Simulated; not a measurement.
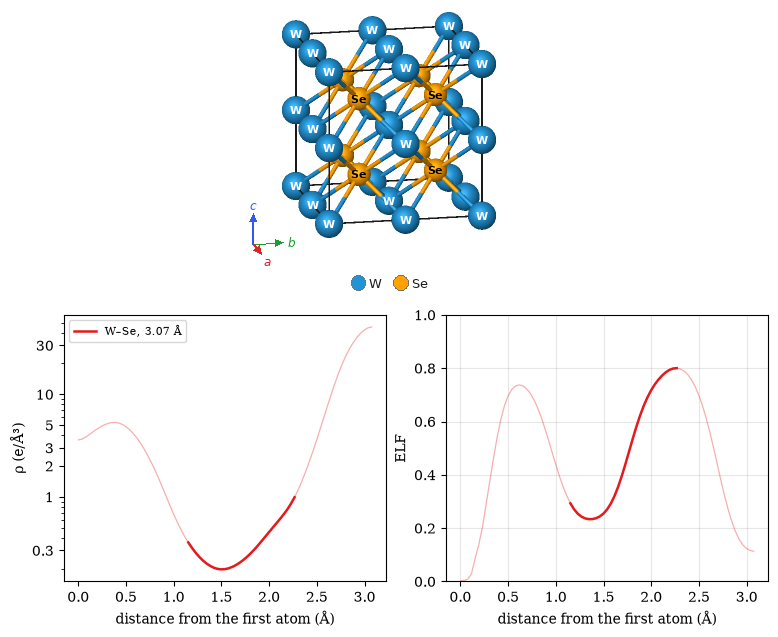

*WSe. Valence pseudo-density and electron localisation function along straight lines between neighbouring atoms. Thin, pale parts lie inside the atomic spheres. The structure is drawn too.*

Space group Pm-3m (the run itself found Fm-3m); started from the CsCl (B2) prototype, which need not be the ambient phase; not relaxed (largest force 1.2 eV/Å); the SCF solution may not be the lowest one; Hubbard U of 6.2 eV on W d only; the program warned that a lower state may break the symmetry and another magnetic order may lie lower; spin-polarised.

These are results of an electronic-structure code, DFT PBE+U, scalar-relativistic, plane waves, PAW, not measurements.

The density is the valence pseudo-density of a PAW calculation; it isn't the true density close to the nuclei.

Q: What can be read from the curves?

A: W–Se (3.07 Å): ρ is about 0.2 e/Å³ halfway; the ELF is about 0.25 at the midpoint.

A run of the PBE+U single point behind this (4 atoms in its input) took 5.7 min of wall time on one thread of Intel Xeon at 2.7 GHz, with a peak memory of 1.8 GiB. The host was shared with other jobs. The program was a development build.
